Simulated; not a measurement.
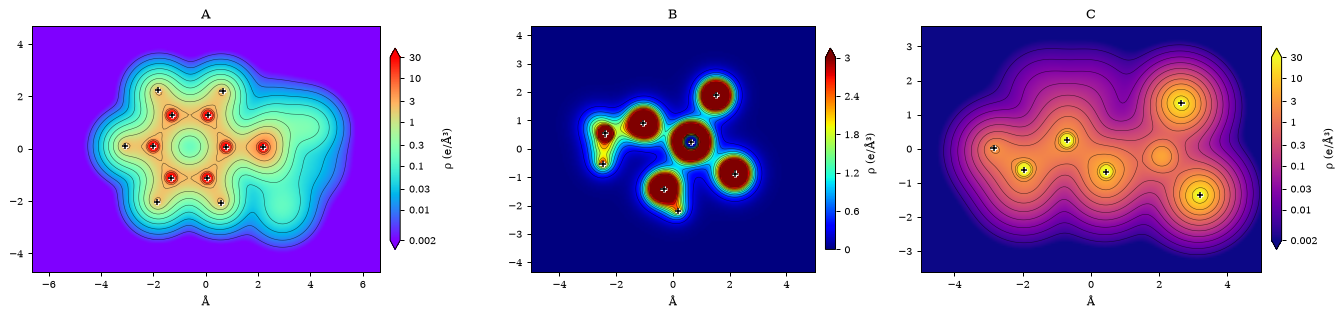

The total electron density of 3 systems, each on a plane through atoms (crosses mark nuclei in the plane).

Theory: RKS PBE0-D4/def2-TZVPP.

System 1: C$_{2}$H$_{8}$F$_{2}$MoO$_{4}$, the plane of atoms C1, O2 and Mo3. Geometry: PBE0-D4/def2-TZVP; core potentials replace the inner electrons of Mo.

```yaml
atoms:
  - { symbol: C, position_ang: [2.7898, 0.2298, -0.2290] }
  - { symbol: O, position_ang: [1.5427, 0.4635, 0.3424] }
  - { symbol: Mo, position_ang: [-0.2257, 0.7108, -0.0210] }
  - { symbol: O, position_ang: [-1.9152, 0.8983, -0.8650] }
  - { symbol: O, position_ang: [0.4270, 0.4208, -1.7984] }
  - { symbol: F, position_ang: [-0.7667, 1.0962, 1.7448] }
  - { symbol: F, position_ang: [-0.1539, 2.5572, -0.1375] }
  - { symbol: O, position_ang: [-0.7259, -1.0145, 0.4149] }
  - { symbol: C, position_ang: [-1.7400, -1.5525, 1.2037] }
  - { symbol: H, position_ang: [2.6798, 0.1896, -1.3165] }
  - { symbol: H, position_ang: [3.1865, -0.7179, 0.1446] }
  - { symbol: H, position_ang: [3.4650, 1.0435, 0.0481] }
  - { symbol: H, position_ang: [-2.3615, 0.1265, -1.2229] }
  - { symbol: H, position_ang: [-0.1935, 0.6272, -2.5019] }
  - { symbol: H, position_ang: [-2.7101, -1.4472, 0.7025] }
  - { symbol: H, position_ang: [-1.7811, -1.0197, 2.1591] }
  - { symbol: H, position_ang: [-1.5361, -2.6121, 1.3724] }
```

System 2: C$_{4}$H$_{10}$F$_{3}$GeN (SMILES CC(C)(C)[NH][Ge]([F])([F])[F]), the plane of atoms C3, C2 and N5. Geometry: PBE0-D4/def2-TZVP.

```json
{"atom": "C", "x (Å)": "0.3092", "y (Å)": "-0.9819", "z (Å)": "-1.3299"}
{"atom": "C", "x (Å)": "0.4757", "y (Å)": "-0.2084", "z (Å)": "-0.0244"}
{"atom": "C", "x (Å)": "1.9547", "y (Å)": "0.0012", "z (Å)": "0.2778"}
{"atom": "C", "x (Å)": "-0.1865", "y (Å)": "-0.9632", "z (Å)": "1.1193"}
{"atom": "N", "x (Å)": "-0.1410", "y (Å)": "1.1239", "z (Å)": "-0.1206"}
{"atom": "Ge", "x (Å)": "-1.8793", "y (Å)": "1.4332", "z (Å)": "0.1035"}
{"atom": "F", "x (Å)": "-2.2504", "y (Å)": "2.9653", "z (Å)": "-0.5582"}
{"atom": "F", "x (Å)": "-2.9642", "y (Å)": "0.3085", "z (Å)": "-0.6074"}
{"atom": "F", "x (Å)": "-2.3654", "y (Å)": "1.4708", "z (Å)": "1.7408"}
{"atom": "H", "x (Å)": "0.7626", "y (Å)": "-0.4364", "z (Å)": "-2.1620"}
{"atom": "H", "x (Å)": "-0.7485", "y (Å)": "-1.1344", "z (Å)": "-1.5571"}
{"atom": "H", "x (Å)": "0.7914", "y (Å)": "-1.9606", "z (Å)": "-1.2682"}
{"atom": "H", "x (Å)": "2.4372", "y (Å)": "0.5714", "z (Å)": "-0.5211"}
{"atom": "H", "x (Å)": "2.4695", "y (Å)": "-0.9585", "z (Å)": "0.3596"}
{"atom": "H", "x (Å)": "2.0808", "y (Å)": "0.5487", "z (Å)": "1.2134"}
{"atom": "H", "x (Å)": "-1.2468", "y (Å)": "-1.1499", "z (Å)": "0.9165"}
{"atom": "H", "x (Å)": "-0.1030", "y (Å)": "-0.4082", "z (Å)": "2.0555"}
{"atom": "H", "x (Å)": "0.2874", "y (Å)": "-1.9373", "z (Å)": "1.2501"}
{"atom": "H", "x (Å)": "0.2745", "y (Å)": "1.7113", "z (Å)": "-0.8309"}
```

System 3: C$_{6}$H$_{12}$BNSi$_{2}$, the plane of atoms C9, C8 and H20. Geometry: PBE0-D4/def2-TZVP.

```xyz
22

B    -1.3327   -2.3276   -0.6364
N    -0.9718   -1.1223   -0.0146
Si   -1.4571   -0.7577    1.6474
Si    0.3709    0.1295    2.8174
C    -0.1633   -0.1512   -0.6667
C    -0.5197    1.1934   -0.6346
C     0.2815    2.1447   -1.2465
C     1.4433    1.7651   -1.8992
C     1.8007    0.4247   -1.9318
C     1.0087   -0.5282   -1.3143
H    -1.9887   -3.1171   -0.0226
H    -0.9879   -2.5375   -1.7624
H    -2.5873    0.2138    1.6707
H    -1.9307   -2.0261    2.2517
H     1.5937   -0.6619    2.5162
H     0.0915    0.0407    4.2776
H     0.6138    1.5533    2.4698
H    -1.4398    1.4929   -0.1446
H    -0.0109    3.1879   -1.2168
H     2.0693    2.5089   -2.3774
H     2.7115    0.1175   -2.4331
H     1.2953   -1.5729   -1.3213
```

Which map belongs to which system?

Answer. Panel A is system 3, C$_{6}$H$_{12}$BNSi$_{2}$: the plane holds N, C and H. C–C (1.38 Å): ρ at the midpoint is about 2.2 e/Å³. Panel B is system 1, C$_{2}$H$_{8}$F$_{2}$MoO$_{4}$: the plane holds C, O, Mo, F and H. C–O (1.39 Å): ρ at the midpoint is about 2.1 e/Å³, with its minimum of 1.7 e/Å³ about 0.5 Å from C. Panel C is system 2, C$_{4}$H$_{10}$F$_{3}$GeN: the plane holds C, N, F and H. C–N (1.47 Å): the density is about 1.8 e/Å³ at the midpoint.

Run times: 3 timed runs behind this (PBE0-D4/def2-TZVPP single point; inputs of 17 to 22 atoms) needed 3.5 to 7 s of wall time each, on one NVIDIA H100 GPU, with 4 threads of AMD EPYC 7R13. Launch command: `dft run in.yaml --threads 4 --pin off --events-out ev --progress --plain --max-ram 66560MiB --backend cuda --devices 0, --max-vram 37GiB`. The hosts and some GPUs were shared, and the program was a development build.
